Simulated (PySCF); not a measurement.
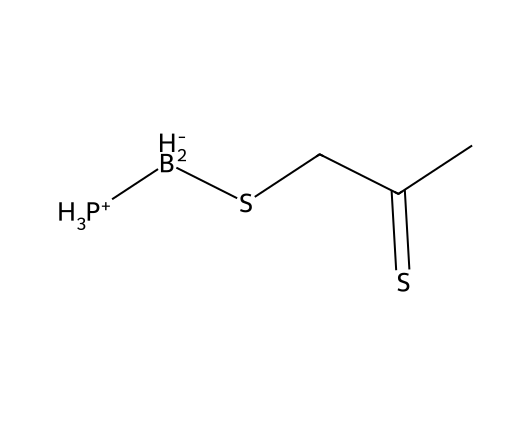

The geometry was computed by an optimisation with GFN2-xTB. No frequency run is at hand to confirm it as a minimum. Method: ωB97X-D/def2-SVPD, gas phase (PySCF 2.14.0). Excitations: vertical, linear response.

Estimate the mean static polarisability.

121.4 bohr³.

Estimate the lowest vertical singlet excitation.

2.53 eV.

What is the HOMO energy (Kohn–Sham orbital)?

−8.04 eV.

Estimate the LUMO energy (Kohn–Sham orbital).

−0.46 eV.

The geometry is semi-empirical. Around B, P such bond lengths and angles can be off by a tenth of an ångström or more and by several degrees, and values that hang on the shape move with them.

Cost: the TDDFT wB97X-D/def2-SVPD run behind this (17 atoms in its input) needed 59 s of wall time on one thread of Arm Neoverse V2, with a peak memory of 1.1 GiB. The host was shared with other jobs.
